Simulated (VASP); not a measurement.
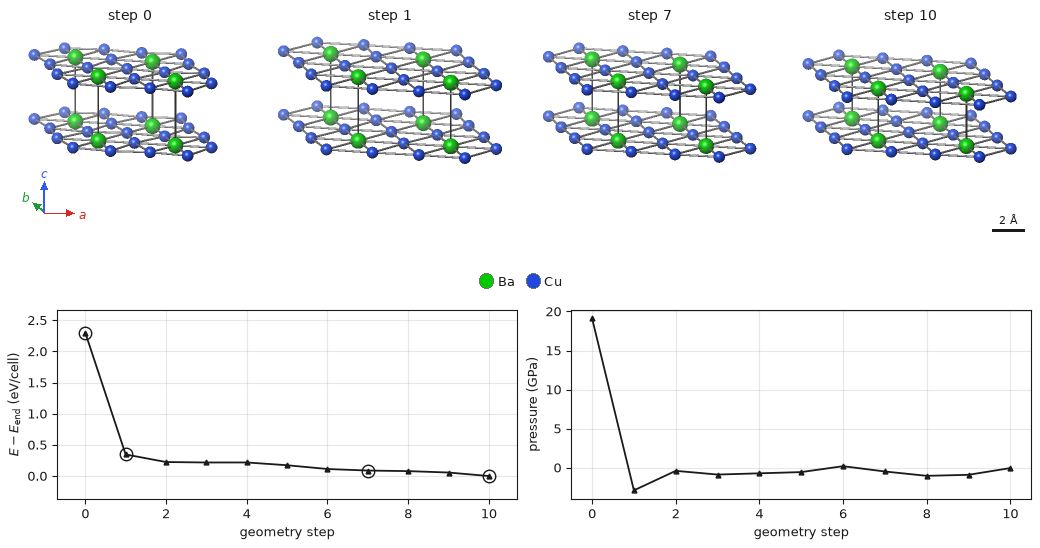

Frames of a relaxation of crystalline BaCu$_{3}$ (a generated structure, set up in P-62m), marked on the history of the run. The picture is a ball-and-stick view of the cell of the calculation, seen slightly off an axis.

The run lets cell and atoms move.

Theory: VASP, Kohn-Sham DFT of a periodic cell, PBE, VASP PAW PBE potentials, recommended.

Input
```
PREC = Accurate
ENCUT = 600
EDIFF = 1E-7
ISMEAR = 1
SIGMA = 0.2
LREAL = F
LASPH = T
NELM = 60
ALGO = Normal
ISIF = 3
LWAVE = F
LCHARG = F
GGA = PE
IBRION = 2
NSW = 60
EDIFFG = -0.01
```

Launched with:
```bash
cat potpaw_PBE.64/Ba_sv/POTCAR potpaw_PBE.64/Cu/POTCAR > POTCAR
mpirun -np 1 vasp_std > vasp.out
```

Question: Describe the path.

Answer: The run was cut off at its time limit before the relaxation converged, so the last structure is only a point on the way. The largest moves relative to the cell, 0.20 Å, are those of Cu atoms. Ba stays in place. The volume changes by +6.3 %, with a = b 5.005 → 5.720 Å (+14.3 %), c 4.189 → 3.409 Å (−18.6 %). Near-neighbour distances that change, for instance: Ba–Ba 4.189 → 3.409 Å, Ba–Cu 2.342 → 2.881 Å, Cu–Cu 2.518 → 2.860 Å, Ba–Cu 2.662 → 2.839 Å. Among the angles between lasting bonds that change: Cu–Cu–Cu 132.6° → 118.5°, Cu–Cu–Cu 107.4° → 121.5°, Cu–Cu–Cu 167.4° → 178.5°. The space group stays P-62m (No. 189). The energy falls by 2.300 eV per cell of the calculation in 10 geometry steps. Largest force component: 2.4 eV/Å at the start, 0.13 eV/Å at the end. Pressure: 19.12 GPa at the start and −0.05 GPa at the end. From step 0 to 1: Cu atoms move most (0.14 Å), volume +42.9 %, energy −1.954 eV per cell of the calculation. From step 1 to 7: Cu atoms move most (0.07 Å), volume −15.9 %, energy −0.258 eV per cell of the calculation. From step 7 to 10: volume −11.5 %, energy −88.2 meV per cell of the calculation.

```json
{"step": "0", "E − E(0), meV/atom": "0.00", "largest force component, eV/Å": "2.3612", "pressure, GPa": "19.12", "volume, Å³/atom": "22.716"}
{"step": "1", "E − E(0), meV/atom": "-488.47", "largest force component, eV/Å": "0.2562", "pressure, GPa": "-2.91", "volume, Å³/atom": "32.458"}
{"step": "2", "E − E(0), meV/atom": "-518.89", "largest force component, eV/Å": "0.5719", "pressure, GPa": "-0.41", "volume, Å³/atom": "29.225"}
{"step": "3", "E − E(0), meV/atom": "-520.79", "largest force component, eV/Å": "0.5042", "pressure, GPa": "-0.88", "volume, Å³/atom": "29.781"}
{"step": "4", "E − E(0), meV/atom": "-520.64", "largest force component, eV/Å": "0.5221", "pressure, GPa": "-0.73", "volume, Å³/atom": "29.630"}
{"step": "5", "E − E(0), meV/atom": "-531.81", "largest force component, eV/Å": "0.3742", "pressure, GPa": "-0.57", "volume, Å³/atom": "29.077"}
{"step": "6", "E − E(0), meV/atom": "-546.92", "largest force component, eV/Å": "0.0866", "pressure, GPa": "0.19", "volume, Å³/atom": "27.453"}
{"step": "7", "E − E(0), meV/atom": "-553.07", "largest force component, eV/Å": "0.1464", "pressure, GPa": "-0.49", "volume, Å³/atom": "27.289"}
{"step": "8", "E − E(0), meV/atom": "-555.40", "largest force component, eV/Å": "0.1944", "pressure, GPa": "-1.05", "volume, Å³/atom": "27.109"}
{"step": "9", "E − E(0), meV/atom": "-561.01", "largest force component, eV/Å": "0.1791", "pressure, GPa": "-0.92", "volume, Å³/atom": "26.364"}
{"step": "10", "E − E(0), meV/atom": "-575.12", "largest force component, eV/Å": "0.1316", "pressure, GPa": "-0.05", "volume, Å³/atom": "24.150"}
```

Time and hardware: the PBE cell relaxation behind this (4 atoms in its input) was stopped at its time limit after 25 min of wall time on one MPI rank of AMD EPYC 7571. The host was shared with other jobs, which can slow a run.
